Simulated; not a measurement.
The calculation's input:

```
crystal:
  periodic: [false, false, false]
  atoms:
    - {symbol: C, position_ang: [-0.387387, -1.214769, 0.760617]}
    - {symbol: C, position_ang: [0.622904, -0.257962, 0.239254]}
    - {symbol: S, position_ang: [2.196056, -0.273969, 0.619962]}
    - {symbol: Si, position_ang: [0.122807, 1.138090, -0.902517]}
    - {symbol: F, position_ang: [-0.945963, 0.602429, -1.957133]}
    - {symbol: Cl, position_ang: [-0.790477, 2.578162, 0.221498]}
    - {symbol: H, position_ang: [0.061050, -1.953879, 1.424623]}
    - {symbol: H, position_ang: [-0.888029, -1.717686, -0.074377]}
    - {symbol: H, position_ang: [-1.172002, -0.666986, 1.295690]}
    - {symbol: H, position_ang: [1.264241, 1.715470, -1.624717]}
basis:
  gaussian: {orbitals: def2-TZVPP}
hamiltonian: {xc: pbe0, dispersion: d4}
output: {orbitals: {seedname: orbitals}}
```

Run with:

```sh
dft run in.yaml --threads 4 --pin off --events-out ev --progress --plain --max-ram 10444MiB
```

Geometry: PBE0-D4/def2-TZVP.

All numbers below come from RKS PBE0-D4/def2-TZVPP.

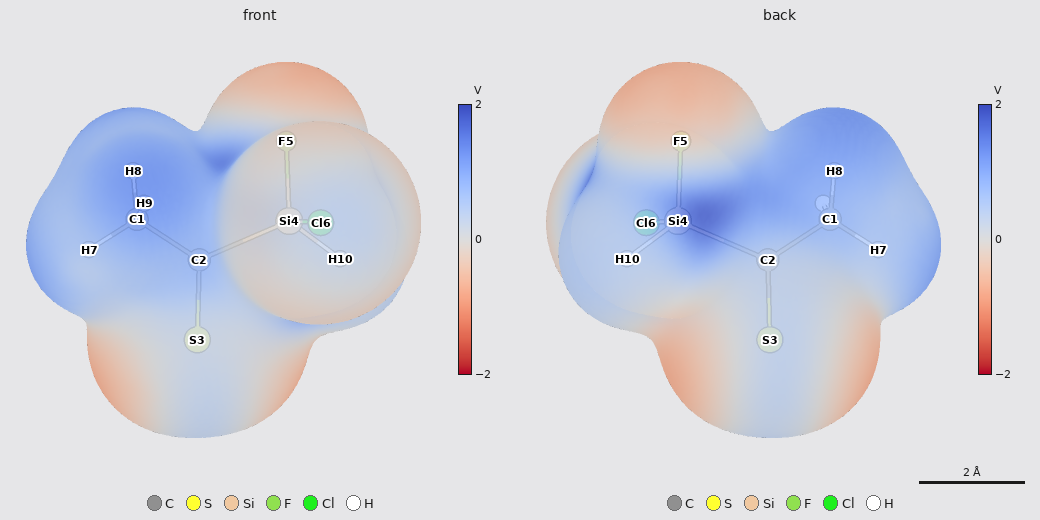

C2H4ClFSSi (SMILES CC(=S)[SiH](F)Cl). The electrostatic potential painted on the density surface at 0.002 e/bohr³, seen from the front and from behind; the colour scale runs from red (negative) to blue (positive).

Describe the electrostatic potential map.

Answer. The most negative region (about −0.7 V) lies over S3 and F5, the most positive (about +1.5 V) over Si4. Cl6 shows a σ-hole: about +0.3 V at the tip opposite its bond, against about −0.1 V on its flanks.

The PBE0-D4/def2-TZVPP single point behind this (10 atoms in its input) took 14 s on 4 threads (processor not recorded). The program was a development build.
